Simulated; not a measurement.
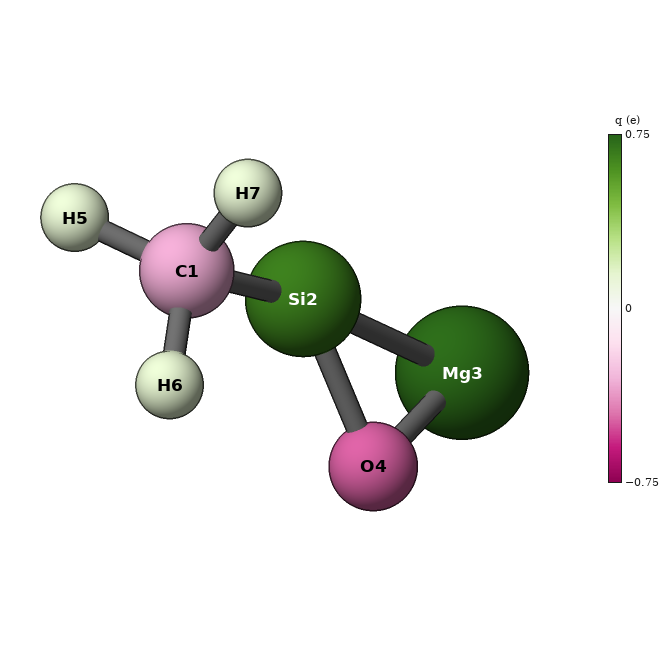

Atoms are coloured by their Mulliken charges. Charge +1, singlet. The geometry was computed by an optimisation with PBE-D4/def2-SVP. No frequency run is at hand to confirm it as a minimum. Method: RKS PBE-D4/def2-SVP.

Give the Mulliken charges atom by atom.

```
atom  value (e)
  C1      −0.33
 Si2       0.67
 Mg3       0.73
  O4      −0.48
  H5       0.14
  H6       0.14
  H7       0.14
```

Mulliken values depend strongly on the basis set and can even reverse the polarity of a bond.

Time and hardware: the run behind this (7 atoms in its input) needed 31 s of wall time on 2 threads of Arm Neoverse V1. The host was shared, so the time is rough. The program was a development build.
